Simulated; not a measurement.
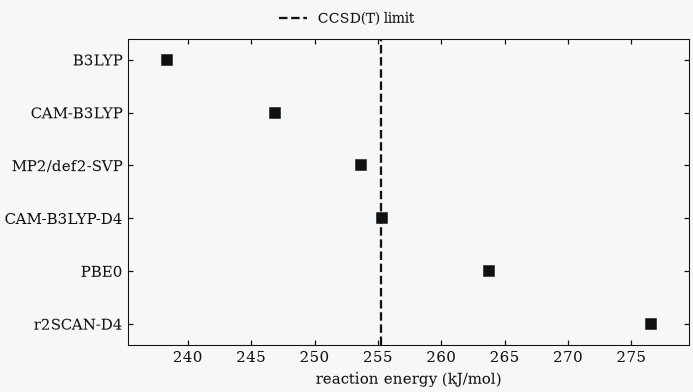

Electronic reaction energy of GeSi₂H₈O ([OH][GeH]([SiH3])[SiH3]) → GeSiH₆O ([OH][GeH2][SiH3]) + SiH₂ ([SiH2]) [singlet] (SMILES in brackets) at several levels (functionals in def2-TZVPP unless a basis is named), isolated molecules at PBE0-D4 triple-zeta geometries, minima by their frequencies, no zero-point or thermal terms. The line is frozen-core CCSD(T) at the basis limit (MP2 extrapolated from triple and quadruple zeta, plus CCSD(T) less MP2 in a smaller set). No dispersion term is added to B3LYP, CAM-B3LYP and PBE0. The distance of MP2/def2-SVP to the limit includes basis error. The limit lies 7.7 kJ/mol from CCSD(T)/def2-TZVPP, so the line itself is uncertain by a part of that.

**What range do the values span, the line included?**

From 238.3 kJ/mol (B3LYP) to 276.5 kJ/mol (r2SCAN-D4).

**Give the values.**

```tsv
level	kJ/mol	less CCSD(T) limit
B3LYP	238.3	−16.9
CAM-B3LYP	246.9	−8.3
MP2/def2-SVP	253.7	−1.6
CAM-B3LYP-D4	255.3	0.1
PBE0	263.8	8.6
r2SCAN-D4	276.5	21.3
CCSD(T) limit	255.2	0.0
```

Note: no scalar relativity up to krypton; outer-core shells are correlated without core-valence functions, which makes the correlated values less sure.
